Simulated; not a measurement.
# Scatterers in a linear C chain

Which defect blocks the current most, and in which spin?

Method: DFT PBE, plane waves, PAW; relaxation of a chain's period, in the first sound run; inputs show where later runs differ.

### 1. The structure

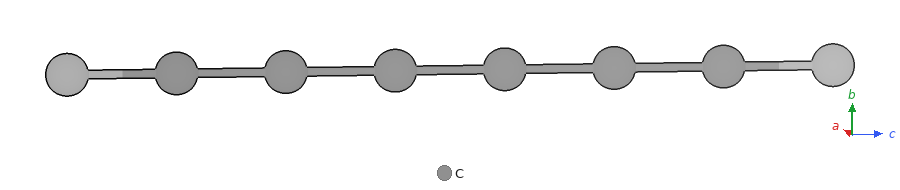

The starting structure, seen from the side, with the c axis across the page (carbon grey). 1×1×5 cells are drawn. Some periodic images of atoms are drawn too.

The cell holds 1 atom: 1 C. Cell: a = 7.500 Å, b = 7.500 Å, c = 1.414 Å, α = 90.0°, β = 90.0°, γ = 90.0°. Vacuum lies along a and b. The structure's axis is c.

### 2. Relaxing the period

Band widths follow the bond lengths, so the chain is relaxed first. The atoms and the third cell vector are free; the box across stays fixed as vacuum. Moments are seeded so that a magnetic state can form if it lies lower. A Fermi-Dirac smearing is set since the result may be a metal. The pressure printed is a third of the stress's trace over the whole box, vacuum included; only the stress along the axis is relaxed.

Contents of input.yaml:

```yaml
crystal:
  lattice:
    - [7.5, 0.0, 0.0]
    - [0.0, 7.5, 0.0]
    - [0.0, 0.0, 1.4136]
  atoms:
    - { symbol: C, position: [0.5, 0.5, 0.0], spin: 0.3 }
magnetization:
  spin_polarized: true
kpoints:
  mp_grid: { grid: [1, 1, 57] }
scf:
  occupations: { method: fermi_dirac, width: 0.05 }
hamiltonian:
  xc: pbe
relax:
  cell: { fix: [a, b, alpha, beta, gamma] }
  max_steps: 60
```

Started as:

```console
> dft run input.yaml --threads 4 --pin off --max-ram 8192MiB --backend cpu --events-out ev --progress --plain --runs-dir out
```

Numbers of over 12 decimals in the logs are rounded to 6 here.

Log:

```text
Engine: dft, aarch64-unknown-linux-gnu
Pseudopotentials: kind: paw
Pseudopotential: C, paw, valence charge 4, recommended cutoff 420 eV (normal), C.paw
Functional definition: PBE
  parameter kappa = 0.804
  parameter beta = 0.066725
  exchange = pbe_x(kappa = kappa, mu = beta*pi^2/3)
  correlation = pbe_c(beta = beta)
Crystal: 1 atoms, lattice volume = 79.515 Å³
Basis set: ecut = 420 eV, 1581 PW (Γ), exchange–correlation on 108×108×20 points (8 copies of the dense FFT grid, shifted against one another)
Bands: 7, of which v1, the nominal top of the filled ones, is band 2 counted from 1 (1 counted from 0)
Symmetry: 16 space group operations
Space group: P4/mmm (ITA 123), of the structure as read, at distance tolerance 4.3e-5 Å
Magnetic group: BNS 123.339 (UNI 999), of the structure as read, at distance tolerance 4.3e-5 Å
k-points: 29 of 57
Non-local potential: C, projectors of the file, l = 0: 2, l = 1: 2, l = 2: 1
PAW form: soft (Blöchl's): semilocal exchange-correlation on the pseudo side does not see the compensation charge
PAW one-centre angular grid: C, 110 points (default); XC on 64 Gauss nodes
Initial density: superposition of atomic densities (neutral atoms: chi_scale 0, normalization atom)
Starting moments: Σ|m| = 0.3 μB on 1 of 1 site
Initial wavefunctions: pseudopotential atomic-orbital guess
Functional: x = pbe(κ = 0.804, μ = 0.219515), c = pbe(β = 0.066725)
SCF iter   1: F=—  HF=-249.711465 eV  |F-HF|=—  |Δ(HF+E_count)|=         —  Δρ=2.01e-2 (↑1.34e-2 ↓2.01e-2)  dr2=7.48e-1  dr2_m=2.95e-2  M=0.041 μB ∫|m|=0.043 μB  β_m=0.30  ethr=3.10e-3  ⟨swp⟩=6.2  Hψ=3228  notcnv=0
preconditioner: auto → none  [insulator: Δε(μ)=0.434 eV  Ē_g=16.226 eV  σ=0.050 eV  W_gap=0.55  n_scr=8 (ndim 8)  ℏωp=7.2 eV  f_vac=0.680  D(μ)=0.41/eV (n_scr^D=4)  ε∞_Penn≈1.2]
SCF iter   2: F=—  HF=-249.503551 eV  |F-HF|=—  |Δ(HF+E_count)|=   2.08e-1  Δρ=1.22e-2 (↑8.33e-3 ↓1.22e-2)  dr2=2.18e-1  dr2_m=1.57e-2  M=0.036 μB ∫|m|=0.037 μB  β_m=0.30  ethr=3.10e-3  ⟨swp⟩=2.9  Hψ=1193  notcnv=0  defer=30
SCF iter   3: F=—  HF=-249.434977 eV  |F-HF|=—  |Δ(HF+E_count)|=   6.86e-2  Δρ=4.55e-3 (↑4.55e-3 ↓3.76e-3)  dr2=8.30e-3  dr2_m=7.98e-3  M=0.034 μB ∫|m|=0.035 μB  β_m=0.30  ethr=3.10e-3  ⟨swp⟩=2.1  Hψ=727  notcnv=0  defer=30
SCF iter   4: F=—  HF=-249.438199 eV  |F-HF|=—  |Δ(HF+E_count)|=   3.22e-3  Δρ=2.61e-3 (↑2.15e-3 ↓2.61e-3)  dr2=5.02e-4  dr2_m=4.05e-3  M=0.032 μB ∫|m|=0.033 μB  β_m=0.30  ethr=2.07e-4  ⟨swp⟩=2.7  Hψ=694  notcnv=0  defer=43
SCF iter   5: F=—  HF=-249.439758 eV  |F-HF|=—  |Δ(HF+E_count)|=   1.56e-3  Δρ=1.74e-3 (↑1.74e-3 ↓1.72e-3)  dr2=5.59e-6  dr2_m=2.18e-3  M=0.030 μB ∫|m|=0.030 μB  β_m=0.30  ethr=1.26e-5  ⟨swp⟩=2.6  Hψ=577  notcnv=0  defer=43
SCF iter   6: F=—  HF=-249.440697 eV  |F-HF|=—  |Δ(HF+E_count)|=   9.39e-4  Δρ=1.31e-3 (↑1.29e-3 ↓1.31e-3)  dr2=6.82e-7  dr2_m=1.23e-3  M=0.027 μB ∫|m|=0.027 μB  β_m=0.30  ethr=1.40e-7  ⟨swp⟩=2.2  Hψ=710  notcnv=0  defer=42
SCF iter   7: F=—  HF=-249.441223 eV  |F-HF|=—  |Δ(HF+E_count)|=   5.27e-4  Δρ=9.98e-4 (↑9.98e-4 ↓9.97e-4)  dr2=1.62e-9  dr2_m=7.25e-4  M=0.023 μB ∫|m|=0.023 μB  β_m=0.30  ethr=1.70e-8  ⟨swp⟩=2.2  Hψ=511  notcnv=0  defer=42
Mixer restart at iter 7: flushing history
spin-set hold released at iteration 7 (site moments contracting): the magnetisation degrees of freedom join the quasi-Newton model from the next iteration; the mixer history was flushed
SCF iter   8: F=—  HF=-249.441537 eV  |F-HF|=—  |Δ(HF+E_count)|=   3.14e-4  Δρ=7.80e-4 (↑7.80e-4 ↓7.80e-4)  dr2=9.77e-10  dr2_m=4.44e-4  M=0.020 μB ∫|m|=0.020 μB  β_m=0.60  ethr=4.06e-11  ⟨swp⟩=3.6  Hψ=679  notcnv=0  defer=42
SCF iter   9: F=—  HF=-249.442087 eV  |F-HF|=—  |Δ(HF+E_count)|=   5.49e-4  Δρ=1.73e-4 (↑1.73e-4 ↓1.73e-4)  dr2=1.52e-10  dr2_m=2.18e-5  M=0.006 μB ∫|m|=0.006 μB  β_m=0.82  ethr=2.44e-11  ⟨swp⟩=4.2  Hψ=749  notcnv=0  defer=42
SCF iter  10: F=—  HF=-249.442121 eV  |F-HF|=—  |Δ(HF+E_count)|=   3.42e-5  Δρ=3.46e-5 (↑3.45e-5 ↓3.46e-5)  dr2=1.79e-10  dr2_m=8.69e-7  M=0.001 μB ∫|m|=0.001 μB  β_m=0.91  ethr=3.80e-12  ⟨swp⟩=4.6  Hψ=781  notcnv=0  defer=42
SCF iter  11: F=—  HF=-249.442122 eV  |F-HF|=—  |Δ(HF+E_count)|=   1.49e-6  Δρ=3.13e-6 (↑3.13e-6 ↓2.80e-6)  dr2=1.87e-10  dr2_m=6.39e-9  M=-0.000 μB ∫|m|=0.000 μB  β_m=0.96  ethr=3.80e-12  ⟨swp⟩=4.6  Hψ=972  notcnv=0
SCF iter  12: F=—  HF=-249.442122 eV  |F-HF|=—  |Δ(HF+E_count)|=   8.73e-9  Δρ=4.54e-7 (↑4.54e-7 ↓2.68e-7)  dr2=1.49e-10  dr2_m=7.64e-11  M=0.000 μB ∫|m|=0.000 μB  β_m=0.79  ethr=3.80e-12  ⟨swp⟩=3.0  Hψ=799  notcnv=0
SCF iter  13: F=—  HF=-249.442122 eV  |F-HF|=—  |Δ(HF+E_count)|=  5.48e-11  Δρ=1.67e-7 (↑1.63e-7 ↓1.67e-7)  dr2=2.23e-14  dr2_m=1.99e-11  M=0.000 μB ∫|m|=0.000 μB  β_m=0.82  ethr=3.72e-12  ⟨swp⟩=2.0  Hψ=681  notcnv=0
SCF iter  14: F=-249.442122 eV  HF=-249.442122 eV  |F-HF|=1.14e-13  |Δ(HF+E_count)|=  4.10e-11  Δρ=1.78e-8 (↑1.78e-8 ↓1.70e-8)  dr2=6.87e-15  dr2_m=2.18e-13  M=0.000 μB ∫|m|=0.000 μB  ethr=1.00e-12  ⟨swp⟩=2.0  Hψ=677  notcnv=0
WARN: the starting moments were not kept: the SCF closed with an absolute magnetisation of 7.0e-7 μB, where they sum to 0.3 μB in size (1 site). That is at most 0.1 of that sum. Measured as dr2_m measures the in/out step, that magnetisation stands 2.4e-13 eV from none, at or under the dr2_threshold of 1.0e-7 eV: it is no larger than a step whose dr2_m would equal this threshold. The system may hold no moment; this SC [...]
SCF 1 converged in 14 iterations: F = -249.442122 eV  dr2 = 6.87e-15
  greatest PAW one-centre occupation: 0.628 electrons in one spin orbital (limit 2), on the C atom at site 0 (counted from 0), in its partial waves of l = 0
relax step   1: F+E_penalty+E_count = -249.44212248 eV  Δ(F+E_penalty+E_count) = +0.000e0 eV  max|allowed force component| = 0.000e0 eV/Å  Δτ_max = 0.0000 Å  P = -6.616 GPa  Ω = 79.515 Å³  fix = [a, b, alpha, beta, gamma]  reactions: a +0.018, b +0.018 GPa  (14 SCF iters, dr2 threshold 1.00e-7 eV, accepted)
Crystal: 1 atoms, lattice volume = 75.639 Å³
Basis set: ecut = 420 eV, 1501 PW (Γ), exchange–correlation on 108×108×20 points (8 copies of the dense FFT grid, shifted against one another)
Initial density: handed on by an earlier stage of this run
Starting moments: Σ|m| = 0.3 μB on 1 of 1 site; this step starts from the density that it was given
Initial wavefunctions: those handed on with the density
iter 1 solved again at ethr=1.73e-3 eV; its pass at ethr=3.10e-3 eV (dr2=6.93e-2 eV) is discarded
[...]
SCF iter   6: F=-249.958714 eV  HF=-249.958714 eV  |F-HF|=1.22e-8  |Δ(HF+E_count)|=   4.55e-7  Δρ=4.52e-6 (↑4.50e-6 ↓4.52e-6)  dr2=1.76e-9  dr2_m=1.19e-8  M=0.000 μB ∫|m|=0.000 μB  β_m=0.96  ethr=2.14e-10  ⟨swp⟩=4.3  Hψ=956  notcnv=0
iter 7 did not close the SCF: its close was put off for a magnetic moment that had not settled (scf_convergence_deferred on its scf_iter line)
SCF iter   7: F=-249.958714 eV  HF=-249.958714 eV  |F-HF|=1.73e-11  |Δ(HF+E_count)|=   2.41e-8  Δρ=3.48e-7 (↑3.48e-7 ↓3.05e-7)  dr2=7.00e-11  dr2_m=3.65e-11  M=0.000 μB ∫|m|=0.000 μB  β_m=0.93  ethr=4.40e-11  ⟨swp⟩=1.5  Hψ=1160  notcnv=0
SCF iter   8: F=-249.958714 eV  HF=-249.958714 eV  |F-HF|=5.12e-13  |Δ(HF+E_count)|=  5.72e-11  Δρ=3.46e-8 (↑3.46e-8 ↓2.84e-8)  dr2=3.75e-13  dr2_m=4.71e-13  M=0.000 μB ∫|m|=0.000 μB  ethr=1.75e-12  ⟨swp⟩=1.0  Hψ=1104  notcnv=0
the starting moments were not kept: the SCF closed with an absolute magnetisation of 4.9e-7 μB, where they sum to 0.3 μB in size (1 site). That is at most 0.1 of that sum. Measured as dr2_m measures the in/out step, that magnetisation stands 1.4e-13 eV from none, at or under the dr2_threshold of 1.0e-7 eV: it is no larger than a step whose dr2_m would equal this threshold.
SCF 3 converged in 8 iterations: F = -249.958714 eV  dr2 = 3.75e-13
  greatest PAW one-centre occupation: 0.697 electrons in one spin orbital (limit 2), on the C atom at site 0 (counted from 0), in its partial waves of l = 0
relax step   3: F+E_penalty+E_count = -249.95871386 eV  Δ(F+E_penalty+E_count) = -1.302e-1 eV  max|allowed force component| = 0.000e0 eV/Å  Δτ_max = 0.0000 Å  P = +0.530 GPa  Ω = 71.762 Å³  energy of the carried Pulay correction = +2.330e-3 eV  fix = [a, b, alpha, beta, gamma]  reactions: a +0.033, b +0.033 GPa  (8 SCF iters, dr2 threshold 1.00e-7 eV, accepted)
[...]
relax step   4: F+E_penalty+E_count = -249.96041454 eV  Δ(F+E_penalty+E_count) = -1.701e-3 eV  max|allowed force component| = 0.000e0 eV/Å  Δτ_max = 0.0000 Å  P = +0.009 GPa  Ω = 72.160 Å³  energy of the carried Pulay correction = +2.201e-3 eV  fix = [a, b, alpha, beta, gamma]  reactions: a +0.033, b +0.033 GPa  (7 SCF iters, dr2 threshold 1.00e-7 eV, accepted)
[...]
relax step   5: F+E_penalty+E_count = -249.95914738 eV  Δ(F+E_penalty+E_count) = +1.267e-3 eV  max|allowed force component| = 0.000e0 eV/Å  Δτ_max = 0.0000 Å  P = -0.015 GPa  Ω = 72.160 Å³  fix = [a, b, alpha, beta, gamma]  reactions: a +0.013, b +0.013 GPa  stress off target by 7.21e-2 GPa on what of the cell is left free  SCF on the basis re-selected at this cell (its energy is not comparable with the rows above)  (5 SCF iters)
[...]
relax step   6: F+E_penalty+E_count = -249.95915804 eV  Δ(F+E_penalty+E_count) = -1.065e-5 eV  max|allowed force component| = 0.000e0 eV/Å  Δτ_max = 0.0000 Å  P = +0.008 GPa  Ω = 72.141 Å³  energy of the carried Pulay correction = +6.447e-6 eV  fix = [a, b, alpha, beta, gamma]  reactions: a +0.013, b +0.013 GPa  (6 SCF iters, dr2 threshold 1.30e-8 eV, accepted)
iter 1 solved again at ethr=7.34e-8 eV; its pass at ethr=3.10e-3 eV (dr2=2.94e-6 eV) is discarded
SCF iter   1: F=—  HF=-249.959146 eV  |F-HF|=—  |Δ(HF+E_count)|=         —  Δρ=7.31e-7 (↑7.31e-7 ↓7.31e-7)  dr2=1.34e-10  dr2_m=2.74e-13  M=0.000 μB ∫|m|=0.000 μB  β_m=0.30  ethr=7.34e-8  ⟨swp⟩=3.3  Hψ=4434  notcnv=0
eigensolver tolerance schedule: the retry pair's looser diagonalisation over-reported the residual by 21861.63 of it (diagonalisation noise at 1.07 of the residual, at the tolerance the schedule requests for it); recorded, not acted on — ethr = c·dr2/N_el stays at c = 1.0e-1
preconditioner: auto → none  [insulator: Δε(μ)=0.742 eV  Ē_g=19.161 eV  σ=0.050 eV  W_gap=0.75  n_scr=12 (ndim 8)  ℏωp=8.7 eV  f_vac=0.734  D(μ)=0.53/eV (n_scr^D=4)  ε∞_Penn≈1.2]
SCF iter   2: F=—  HF=-249.959146 eV  |F-HF|=—  |Δ(HF+E_count)|=   2.72e-8  Δρ=4.96e-7 (↑4.95e-7 ↓4.96e-7)  dr2=6.30e-11  dr2_m=9.57e-14  M=0.000 μB ∫|m|=0.000 μB  β_m=0.58  ethr=3.36e-12  ⟨swp⟩=3.1  Hψ=625  notcnv=0
SCF iter   3: F=—  HF=-249.959146 eV  |F-HF|=—  |Δ(HF+E_count)|=  2.38e-10  Δρ=1.14e-7 (↑1.07e-7 ↓1.14e-7)  dr2=1.54e-11  dr2_m=5.39e-14  M=0.000 μB ∫|m|=0.000 μB  β_m=0.49  ethr=1.58e-12  ⟨swp⟩=2.3  Hψ=522  notcnv=0
SCF iter   4: F=-249.959146 eV  HF=-249.959146 eV  |F-HF|=1.82e-12  |Δ(HF+E_count)|=  3.33e-12  Δρ=4.51e-8 (↑3.69e-8 ↓4.51e-8)  dr2=3.86e-12  dr2_m=3.41e-14  M=0.000 μB ∫|m|=0.000 μB  ethr=1.00e-12  ⟨swp⟩=4.8  Hψ=1007  notcnv=0
the starting moments were not kept: the SCF closed with an absolute magnetisation of 1.8e-7 μB, where they sum to 0.3 μB in size (1 site). That is at most 0.1 of that sum. Measured as dr2_m measures the in/out step, that magnetisation stands 2.2e-14 eV from none, at or under the dr2_threshold of 1.0e-11 eV: it is no larger than a step whose dr2_m would equal this threshold.
SCF 7 converged in 4 iterations: F = -249.959146 eV  dr2 = 3.86e-12
relax step   7: F+E_penalty+E_count = -249.95914607 eV  Δ(F+E_penalty+E_count) = +1.196e-5 eV  max|allowed force component| = 0.000e0 eV/Å  Δτ_max = 0.0000 Å  P = +0.008 GPa  Ω = 72.141 Å³  fix = [a, b, alpha, beta, gamma]  reactions: a +0.013, b +0.013 GPa  stress off target by 1.21e-3 GPa on what of the cell is left free  SCF on the basis re-selected at this cell (its energy is not comparable with the rows above)  (4 SCF iters)
basis re-selected at this cell: Δ(F+E_penalty+E_count) = +1.196e-5 eV, ΔP = +0.000 GPa vs the last step (what re-selecting the basis moved, of the pressure what is left beyond the Pulay correction that the steps carried, after the strain that the cell walked since its last selection, with what the two solves' SCF thresholds leave and, on support functions, any second-order correction that the steps lacked; it is no measure of the basis error at this ecutwfc). This SCF's stress stands 1.21e-3 GPa from its target on what of the cell is left free (relax.cell.stress_tol is 5.00e-2 GPa) and its largest allowed force component is 0.00e0 eV/Å (relax.f_tol is 1.00e-2 eV/Å): [rest of the remark cut]
SCF converged after 4 iterations
Magnetization: 0.0000 μB (2.0000 up, 2.0000 down)
Absolute magnetization: 0.0000 μB (∫|ρ↑−ρ↓|, with the PAW one-centre terms)
Spin contamination: 0.0000 ħ² per cell (⟨S²⟩ above its minimum at these occupations)
Per-site moments (μB) at R_I (Å): [(6.321165474888179e-8, 0.529038)]
Free energy (F): -249.959146 eV
Harris-Foulkes:  -249.959146 eV  (|F-HF|=1.82e-12)
Internal energy: -249.955200 eV  (E = F + TS)
E sigma→0 (E₀):  -249.957173 eV
Entropy (-TS):   -0.003946 eV (-3.946 meV/atom)
Fermi energy:    -3.929300 eV
--- Per-component energies (eV) ---
  E_band       = -48.247190
  E_kinetic    = 88.451185
  E_local      = -462.316646  (includes V_loc(G=0)·N_el)
  E_nonlocal   = 27.911891
  E_hartree    = 181.071619
  E_xc         = -46.660843
  E_vxc        = -57.552397  (∫ρ·V_xc dr)
  E_paw        = -99.421736  (= ΣΔE_a)
  E_vpaw       = -6.884434  (= ΣTr[D̂ρ^β])
  E_aug_tail   = 0.000008  (compensation charges beyond the density's cutoff)
  E_ewald      = 61.009323
  E_smearing   = -0.003946  (= −TS)
  E_closure    = 0.000000  (closes the sum)
  Σ components = -249.959146   (vs F -249.959146, Δ=0.00e0)
--- Forces (eV/Å), atoms counted from 1 ---
  atom   1  C      0.00000000    -0.00000000     0.00000000
  max |Σ_I F_I| component: 1.10e-29 eV/Å
--- Stress (GPa, compression-positive) ---
        0.013066       0.000000       0.000000
        0.000000       0.013066       0.000000
        0.000000       0.000000      -0.001206
  P = ⅓ Tr σ = 0.0083 GPa (0.083 kbar)
--- Relaxed structure (5 steps of the walk, 5 accepted, 2 SCFs on fresh bases) ---
  F+E_penalty+E_count = -249.95914607 eV   max|allowed force component| = 0.000e0 eV/Å   (the final SCF, on the basis selected at the relaxed cell)
  cell:  # Å, volume = 72.1415 Å³
    - [7.5, 0.0, 0.0]
    - [0.0, 7.5, 0.0]
    - [0.0, 0.0, 1.282516]
  atoms:
    - { symbol: C, position: [0.5, 0.5, 0.0] }
```

Elapsed: 7.9 s, on 4 threads of Arm Neoverse V1, shared host; peak memory 0.3 GiB; 19 s of CPU time.

Relaxation path:

```
step  energy less that of the first step (eV)  largest force component (eV/Å)  pressure (GPa)  volume (Å³)
   1                                   0.0000                          0.0000           -6.62        79.52
   2                                  -0.3864                          0.0000           -3.76        75.64
   3                                  -0.5166                          0.0000            0.53        71.76
   4                                  -0.5183                          0.0000            0.01        72.16
  5*                                  -0.5170                          0.0000           -0.02        72.16
   6                                  -0.5170                          0.0000            0.01        72.14
  7*                                  -0.5170                          0.0000            0.01        72.14
```

Relaxation steps marked * repeat the geometry before them on a plane-wave basis chosen anew for their cell, so energy and pressure can jump there.

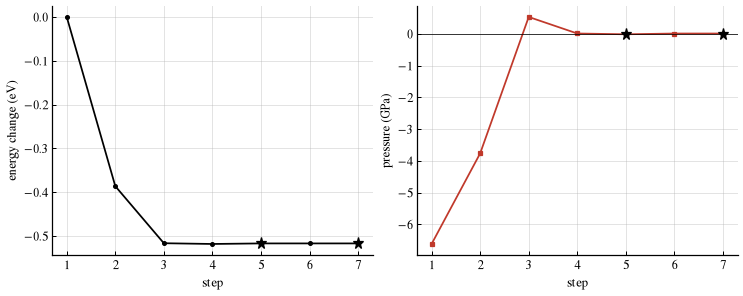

Energy and pressure along the relaxation. Stars mark steps on a basis chosen anew.

```
cell as run  before  after  change
      c (Å)   1.414  1.283  -9.3 %
```

Final coordinates:

```cif
data_structure
_symmetry_space_group_name_H-M 'P 1'
_symmetry_Int_Tables_number 1
_cell_length_a 7.5000
_cell_length_b 7.5000
_cell_length_c 1.2825
_cell_angle_alpha 90.000
_cell_angle_beta 90.000
_cell_angle_gamma 90.000
_cell_volume 72.14
loop_
_atom_site_label
_atom_site_type_symbol
_atom_site_fract_x
_atom_site_fract_y
_atom_site_fract_z
_atom_site_occupancy
C1 C 0.50000 0.50000 0.00000 1
```

This step gave:

- energy at zero smearing: -249.9572 eV
- cell length along the wire: 1.283 Å

The cell's length comes to 1.283 Å with no moment.

[end of part 1 of 5]

[Logs are printed without paths, hosts, clocks, repeated set-up lines and the standing remarks that a program may print on its own settings, such as how far it seeks lower states.]

[Hosts, paths, dates, database ids (printed as entryN), source tags and the programs' standing remarks are cut or masked in the printed files.]
